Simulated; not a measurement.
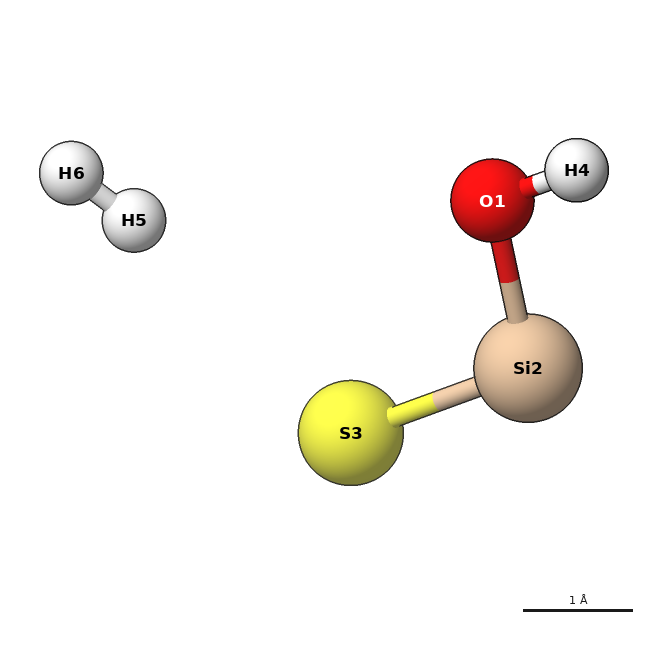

Atoms carry their numbers in the input. The species has charge −1 and is a spin singlet. Computed geometry: PBE0-D4/def2-TZVPD optimisation. No frequency run is at hand to confirm it as a minimum.

List the bonds and their lengths.

```csv
bond,length (Å)
O1–Si2,1.712
O1–H4,0.961
Si2–S3,2.026
H5–H6,0.753
```

Timing: the PBE0-D4/def2-TZVPD run behind this (6 atoms in its input) took 2.2 min of wall time on 2 threads of Arm Neoverse V1. The host was shared, and the program was a development build.
